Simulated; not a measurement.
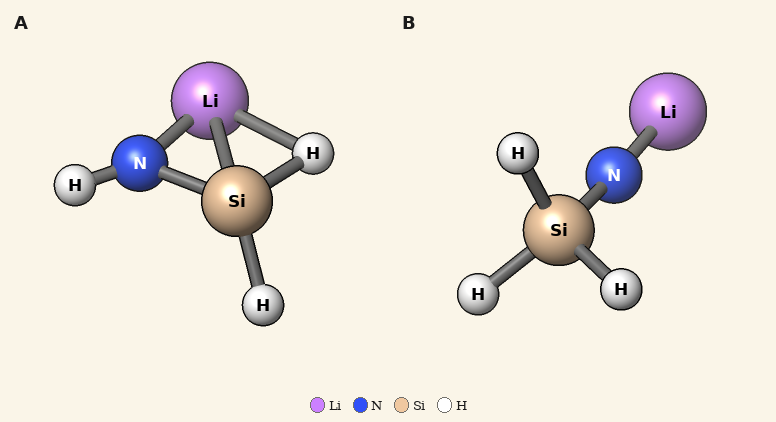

2 stationary structures of one formula. Charge 0, doublet. Geometries: PBE0-D4/def2-TZVP. Electronic energies: UHF-CCSD(T) (frozen core)/def2-TZVPP, without zero-point energy. No frequency run is at hand to confirm each as a minimum.

Question: Which is lowest in energy, and by how much?

Answer: A is lowest (C1); B lies 0.988 eV above it.

Give E(B) − E(A) in eV at these levels too: r2SCAN-D4/def2-TZVPP; PBE0-D4/def2-TZVP; ωB97M-V/def2-TZVPP; PBE0-D4/def2-TZVPP; PBE-D4/def2-TZVPP; UHF-CCSD(T) (frozen core)/def2-TZVPP; B3LYP-D4/def2-TZVPP.

```json
{"level": "r2SCAN-D4/def2-TZVPP", "E(B) − E(A) (eV)": "+1.056"}
{"level": "PBE0-D4/def2-TZVP", "E(B) − E(A) (eV)": "+1.062"}
{"level": "ωB97M-V/def2-TZVPP", "E(B) − E(A) (eV)": "+0.955"}
{"level": "PBE0-D4/def2-TZVPP", "E(B) − E(A) (eV)": "+1.090"}
{"level": "PBE-D4/def2-TZVPP", "E(B) − E(A) (eV)": "+1.195"}
{"level": "UHF-CCSD(T) (frozen core)/def2-TZVPP", "E(B) − E(A) (eV)": "+0.988"}
{"level": "B3LYP-D4/def2-TZVPP", "E(B) − E(A) (eV)": "+0.950"}
```

Cost: 14 timed runs behind this (inputs of 6 atoms) needed 1.1 to 20 s of wall time each (median 3.7 s), on 2 threads of Intel Xeon 6975P-C. The hosts were shared with other jobs. The program was a development build.
